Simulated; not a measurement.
Run report: Mo₂N, single-point calculation

- system: Mo₂N (slab, 6 atoms in the cell)
- method: DFT PBE+D3(BJ), scalar-relativistic, plane waves, PAW, PAW set soft_1, no spin polarisation

Figures and captions count atoms from 1; the log counts them from 0 in places.

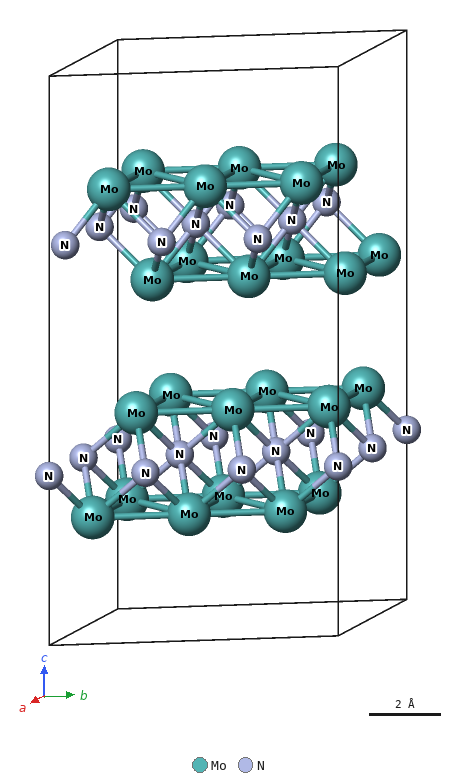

*The structure (ball-and-stick view of the 2 × 3 repeat of the cell, with the vacuum cut short, seen slightly off an axis). An atom can appear more than once, as a periodic image.*

Near neighbours in the periodic cell (some may lie outside the picture): Mo has 6 Mo at 2.77 Å and 3 N at 2.13 Å; N has 6 Mo at 2.13 Å.

**The input**
```yaml
crystal:
  lattice:
    - [2.771671825, 0.0, 0.0]
    - [-1.3858359125, 2.4003382114, 0.0]
    - [0.0, 0.0, 23.14174696]
  atoms:
    - { symbol: Mo, position: [0.3333333333, 0.6666666667, 0.3163492148] }
    - { symbol: Mo, position: [0.6666666667, 0.3333333333, 0.1944537726] }
    - { symbol: "N", position: [0.0, 0.0, 0.2554014937] }
    - { symbol: Mo, position: [0.6666666667, 0.5, 0.6046106625] }
    - { symbol: Mo, position: [0.3333333333, 0.8333333333, 0.4827152202] }
    - { symbol: "N", position: [1.0, 1.1666666667, 0.5436629413] }
basis:
  ecutwfc: 420
kpoints:
  mp_grid: { grid: [12, 12, 1] }
hamiltonian:
  xc: pbe
  pseudopotentials: { kind: paw, paw: { folder: soft_1 } }
  dispersion: d3bj
scf:
  occupations: { method: gaussian, width: 0.1 }
output:
  forces: true
  eigenvalues: true
efield:
  axis: 3
  dipole_correction: true
  ramp_width: 0.04
```

Run on 2 threads of Arm Neoverse V2, 24 GiB of memory available, shared host.

Run as:
```bash
dft run input.yaml --threads 2 --pin off --max-ram 6144MiB --backend cpu --events-out ev --progress --plain --runs-dir out
```

**What the program printed**
```
Engine: dft, aarch64-unknown-linux-gnu
Pseudopotentials: kind: paw
Pseudopotential: Mo, paw, valence charge 14, recommended cutoff 420 eV (normal), [file]
Pseudopotential: N, paw, valence charge 5, recommended cutoff 420 eV (normal), [file]
Functional definition: PBE
  parameter kappa = 0.804
  parameter beta = 0.06672455060314922
  exchange = pbe_x(kappa = kappa, mu = beta*pi^2/3)
  correlation = pbe_c(beta = beta)
Crystal: 6 atoms, lattice volume = 153.961 Å³
Basis set: ecut = 420 eV, 3017 PW (Γ), exchange–correlation on 40×40×320 points (8 copies of the dense FFT grid, shifted against one another)
Bands: 40, of which v1, the nominal top of the filled ones, is band 33 counted from 1 (32 counted from 0)
Symmetry: 1 space group operations
k-points: 74 of 144 (time reversal used)
Non-local potential: Mo, projectors of the file, l = 0: 3, l = 1: 2, l = 2: 2, l = 3: 1
Non-local potential: N, projectors of the file, l = 0: 2, l = 1: 2, l = 2: 1
PAW form: soft (Blöchl's): semilocal exchange-correlation on the pseudo side does not see the compensation charge
PAW one-centre angular grid: Mo, 590 points (default); XC on 64 Gauss nodes
PAW one-centre angular grid: N, 110 points (default); XC on 64 Gauss nodes
Initial density: superposition of atomic densities (neutral atoms: chi_scale 0, normalization atom)
Initial wavefunctions: pseudopotential atomic-orbital guess
Functional: x = pbe(κ = 0.804, μ = 0.2195149727645171), c = pbe(β = 0.06672455060314922)
SCF iter   1: F=—  HF=-20598.037551 eV  |F-HF|=—  |Δ(HF+E_count)|=         —  Δρ=1.22e-1  dr2=3.11e1  ethr=3.10e-3  p=-0.000 e·Å  D=-7.80e-7 V/Å  ΔV_dip=0.00 eV  dr2_dipole=2.12e-8  V_vac-E_F(+/−)=5.82/5.82 eV  ⟨swp⟩=7.9  Hψ=14652  notcnv=0
efield: sawtooth ramp at fractional position 0.8795 (placed from the atoms, in the widest stretch of the axis that holds none; the zero of the levels goes with the place), width 0.0400; the density the first Hamiltonian is built on has a dipole p = -0.000 e·Å; the dipole correction subtracts the counter field D = -7.80e-7 V/Å, which shifts the + side's vacuum level by +0.00 eV against the − side's; the planar-averaged density in the ramp window peaks in size at 2.2e-6 e/Å³
preconditioner: auto → LDOS  [metal: Δε(μ)=0.011 eV  Ē_g=7.838 eV  σ=0.100 eV  W_gap=0.06  n_scr=16 (ndim 8)  ℏωp=17.4 eV  f_vac=0.417  D(μ)=4.32/eV (n_scr^D=16)  β→1.0]
SCF iter   2: F=—  HF=-20592.723226 eV  |F-HF|=—  |Δ(HF+E_count)|=    5.31e0  Δρ=8.10e-2  dr2=2.15e1  ethr=3.10e-3  p=-0.001 e·Å  D=-9.86e-4 V/Å  ΔV_dip=0.02 eV  dr2_dipole=1.77e-3  V_vac-E_F(+/−)=5.91/5.89 eV  ⟨swp⟩=4.0  Hψ=8237  notcnv=0  defer=159
SCF iter   3: F=—  HF=-20590.781613 eV  |F-HF|=—  |Δ(HF+E_count)|=    1.94e0  Δρ=1.30e-2  dr2=6.18e-1  ethr=3.10e-3  p=-0.001 e·Å  D=-6.55e-4 V/Å  ΔV_dip=0.02 eV  dr2_dipole=8.25e-4  V_vac-E_F(+/−)=5.45/5.44 eV  ⟨swp⟩=3.4  Hψ=6777  notcnv=0  defer=127
SCF iter   4: F=—  HF=-20590.729503 eV  |F-HF|=—  |Δ(HF+E_count)|=   5.21e-2  Δρ=5.21e-3  dr2=1.22e-1  ethr=9.37e-4  p=0.000 e·Å  D=1.04e-4 V/Å  ΔV_dip=-0.00 eV  dr2_dipole=1.63e-4  V_vac-E_F(+/−)=5.28/5.28 eV  ⟨swp⟩=3.1  Hψ=6395  notcnv=0  defer=124
SCF iter   5: F=—  HF=-20590.714213 eV  |F-HF|=—  |Δ(HF+E_count)|=   1.53e-2  Δρ=1.90e-3  dr2=1.32e-2  ethr=1.84e-4  p=-0.000 e·Å  D=-2.69e-5 V/Å  ΔV_dip=0.00 eV  dr2_dipole=9.90e-5  V_vac-E_F(+/−)=5.23/5.23 eV  ⟨swp⟩=2.4  Hψ=4306  notcnv=0  defer=124
SCF iter   6: F=—  HF=-20590.713139 eV  |F-HF|=—  |Δ(HF+E_count)|=   1.07e-3  Δρ=5.34e-4  dr2=2.65e-3  ethr=2.00e-5  p=0.000 e·Å  D=4.58e-5 V/Å  ΔV_dip=-0.00 eV  dr2_dipole=1.32e-5  V_vac-E_F(+/−)=5.19/5.19 eV  ⟨swp⟩=2.5  Hψ=4606  notcnv=0  defer=124
SCF iter   7: F=—  HF=-20590.713148 eV  |F-HF|=—  |Δ(HF+E_count)|=   8.92e-6  Δρ=1.72e-4  dr2=2.32e-4  ethr=4.02e-6  p=0.000 e·Å  D=2.18e-5 V/Å  ΔV_dip=-0.00 eV  dr2_dipole=1.39e-6  V_vac-E_F(+/−)=5.16/5.16 eV  ⟨swp⟩=2.0  Hψ=3623  notcnv=0  defer=124
SCF iter   8: F=—  HF=-20590.713152 eV  |F-HF|=—  |Δ(HF+E_count)|=   4.50e-6  Δρ=5.26e-5  dr2=1.07e-5  ethr=3.51e-7  p=0.000 e·Å  D=1.28e-5 V/Å  ΔV_dip=-0.00 eV  dr2_dipole=1.00e-7  V_vac-E_F(+/−)=5.16/5.16 eV  ⟨swp⟩=2.0  Hψ=3859  notcnv=0  defer=124
SCF iter   9: F=—  HF=-20590.713146 eV  |F-HF|=—  |Δ(HF+E_count)|=   6.41e-6  Δρ=1.72e-5  dr2=3.43e-6  ethr=1.62e-8  p=0.000 e·Å  D=5.90e-6 V/Å  ΔV_dip=-0.00 eV  dr2_dipole=5.01e-8  V_vac-E_F(+/−)=5.15/5.15 eV  ⟨swp⟩=2.7  Hψ=4822  notcnv=0  defer=124
SCF iter  10: F=—  HF=-20590.713146 eV  |F-HF|=—  |Δ(HF+E_count)|=   5.45e-8  Δρ=5.66e-6  dr2=1.40e-7  ethr=5.19e-9  p=0.000 e·Å  D=1.95e-6 V/Å  ΔV_dip=-0.00 eV  dr2_dipole=3.79e-9  V_vac-E_F(+/−)=5.15/5.15 eV  ⟨swp⟩=1.6  Hψ=3119  notcnv=0  defer=124
SCF iter  11: F=-20590.713146 eV  HF=-20590.713146 eV  |F-HF|=2.44e-9  |Δ(HF+E_count)|=   1.35e-8  Δρ=1.31e-6  dr2=5.76e-9  ethr=1.52e-10  p=0.000 e·Å  D=6.34e-7 V/Å  ΔV_dip=-0.00 eV  dr2_dipole=1.89e-10  V_vac-E_F(+/−)=5.15/5.15 eV  ⟨swp⟩=14.9  Hψ=15343  notcnv=0
SCF 1 converged in 11 iterations: F = -20590.713146 eV  dr2 = 5.76e-9
  greatest PAW one-centre occupation: 0.999 electrons in one spin orbital (limit 2), on the Mo atom at site 3 (counted from 0), in its partial waves of l = 0
```

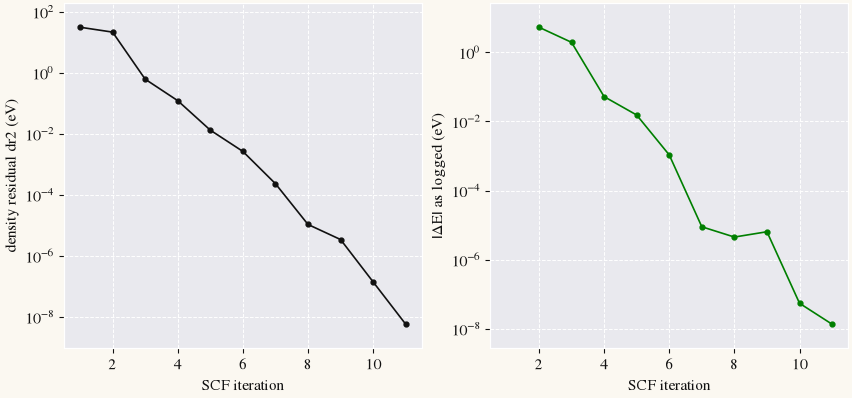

*Convergence of the self-consistent field: density residual dr2 and size of the energy change against the SCF iteration.*

The residual falls at every step.

```
SCF converged after 11 iterations
Free energy (F): -20590.713146 eV
Harris-Foulkes:  -20590.713146 eV  (|F-HF|=2.44e-9)
Internal energy: -20590.694558 eV  (E = F + TS)
E sigma→0 (E₀):  -20590.703852 eV
Entropy (-TS):   -0.018588 eV (-3.098 meV/atom)
Fermi energy:    7.094685 eV
Dipole field:    D = -0.000020 V/Å  (p = -0.000017 e·Å, saw-weighted, corrected)
Work function:   Φ+ = 5.1523 eV   Φ− = 5.1518 eV
Levels:          The Fermi level and band energies are counted from a zero that moves with the ramp; work functions are not
--- Per-component energies (eV) ---
  E_band       = -1050.605601
  E_kinetic    = 1944.622404
  E_local      = -53802.009995  (includes V_loc(G=0)·N_el)
  E_nonlocal   = 666.367362
  E_hartree    = 25921.828376
  E_xc         = -819.672949
  E_vxc        = -1024.152653  (∫ρ·V_xc dr)
  E_paw        = -13103.533461  (= ΣΔE_a)
  E_vpaw       = -679.079999  (= ΣTr[D̂ρ^β])
  E_aug_tail   = 0.002014  (compensation charges beyond the density's cutoff)
  E_efield     = 0.000000  (sawtooth field / dipole correction)
  E_vefield    = 0.000000  (∫n·V_field dr)
  E_ewald      = 18604.067636
  E_disp       = -2.365945  (pairwise vdW)
  E_smearing   = -0.018588  (= −TS)
  E_closure    = 0.000000  (closes the sum)
  Σ components = -20590.713146   (vs F -20590.713146, Δ=0.00e0)
--- Forces (eV/Å), atoms counted from 1 ---
  atom   1  Mo     0.05469813    -0.07030510     0.84840418
  atom   2  Mo    -0.00028656    -0.00145411     0.01972508
  atom   3  N     -0.00030058    -0.02196512     0.03661364
  atom   4  Mo    -0.00140263     0.00047893    -0.01972565
  atom   5  Mo    -0.03353739     0.08252267    -0.84839845
  atom   6  N     -0.01917399     0.01072439    -0.03659705
  max |Σ_I F_I| component: 2.17e-5 eV/Å
--- Band table (eV; the first three rows and the last of 74) ---
  k-point 0: bands = ["-54.4653", "-54.4649", "-54.4321", "-54.4320", "-28.9013", "-28.8950", "-28.5742", "-28.5683", "-27.8223", "-27.8219", "-27.8214", "-27.8212", "-27.7987", "-27.7987", "-27.7985", "-27.7985", "-9.8793", "-9.8739", "-0.7566", "-0.7180", "2.5573", "2.5575", "2.5594", "2.5597", "2.8730", "2.9300", "4.4992", "5.9094", "5.9105", "5.9137", "5.9148", "6.1306", "6.1329", "6.4946", "6.5207", "7.5339", "7.5363", "7.5434", "7.5457", "8.1587"]
  k-point 1: bands = ["-54.4523", "-54.4519", "-54.4197", "-54.4196", "-28.8820", "-28.8759", "-28.5640", "-28.5582", "-27.9101", "-27.9098", "-27.8853", "-27.8851", "-27.8428", "-27.8425", "-27.8170", "-27.8168", "-9.8087", "-9.8038", "-0.5704", "-0.5367", "2.1723", "2.2042", "2.5630", "2.5650", "3.0913", "3.1508", "4.5950", "5.3508", "5.3590", "6.1451", "6.1500", "6.1504", "6.1542", "6.5563", "6.5772", "7.2219", "7.3441", "7.4243", "7.4398", "8.2337"]
  k-point 2: bands = ["-54.4164", "-54.4160", "-54.3858", "-54.3857", "-28.8298", "-28.8241", "-28.5368", "-28.5314", "-28.1472", "-28.1466", "-28.1165", "-28.1161", "-27.8987", "-27.8983", "-27.8670", "-27.8668", "-9.6211", "-9.6178", "-0.1451", "-0.1252", "1.3308", "1.3779", "2.5284", "2.5304", "3.5291", "3.6099", "4.6386", "4.8087", "4.8602", "5.7731", "5.8909", "6.4275", "6.6798", "6.8261", "6.8312", "7.0931", "7.3071", "7.4823", "7.5029", "8.4823"]
  k-point 73: bands = ["-54.2662", "-54.2658", "-54.2449", "-54.2449", "-29.0914", "-29.0901", "-29.0259", "-29.0252", "-28.5410", "-28.5358", "-28.4443", "-28.4408", "-28.1188", "-28.1185", "-28.0700", "-28.0698", "-8.9099", "-8.9086", "-1.1536", "-1.1359", "-0.1051", "-0.0933", "1.9634", "1.9677", "2.4485", "2.4710", "4.9781", "5.0793", "6.0771", "6.4584", "7.3279", "7.5400", "7.9323", "8.0903", "8.1422", "8.3743", "9.1504", "9.7357", "10.2599", "10.2916"]
```

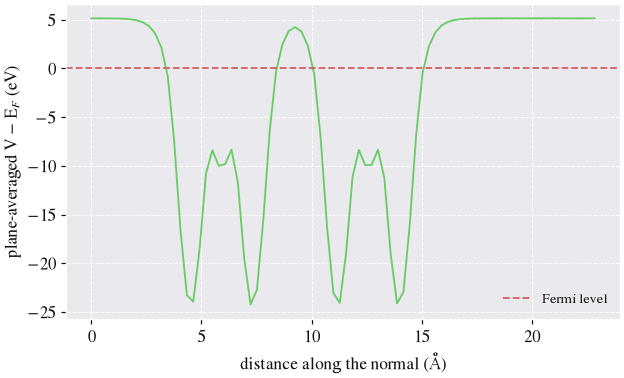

*Plane average of the electrostatic potential energy of an electron across the cell, from the Fermi level.*

The vacuum level lies 5.15 eV above the Fermi level.

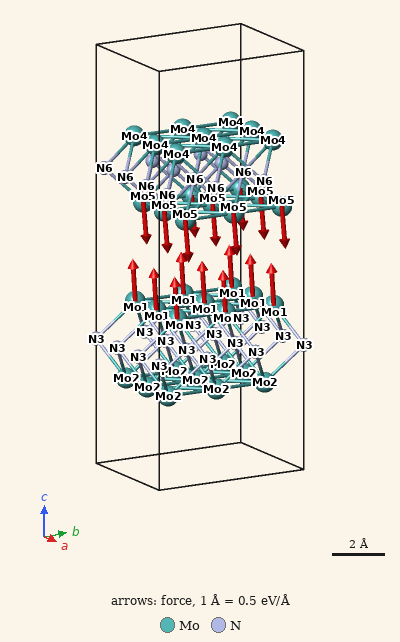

*Forces on the atoms as red arrows (ball-and-stick view of the 3 × 3 repeat of the cell, with the vacuum cut short, seen slightly off an axis; atoms are numbered from 1 in the order of the input); the smallest are left out.*

The largest act on Mo1, Mo5 (0.85 eV/Å). The geometry is not a stationary point of this energy.

**Results in brief**

| quantity | value |
| --- | --- |
| outcome | converged |
| electrons treated | 66 |
| free energy | −20590.7131 eV |
| work function, top face | 5.15 eV |
| work function, bottom face | 5.15 eV |
| Fermi energy | 7.095 eV |
| gap on the k-point mesh | none (metallic) |
| work function (upper face) | 5.15 eV |
| largest force (length of the vector) | 0.853 eV/Å |
| wall time | 28 s (CPU time 55 s) |
| peak memory | 0.56 GiB |
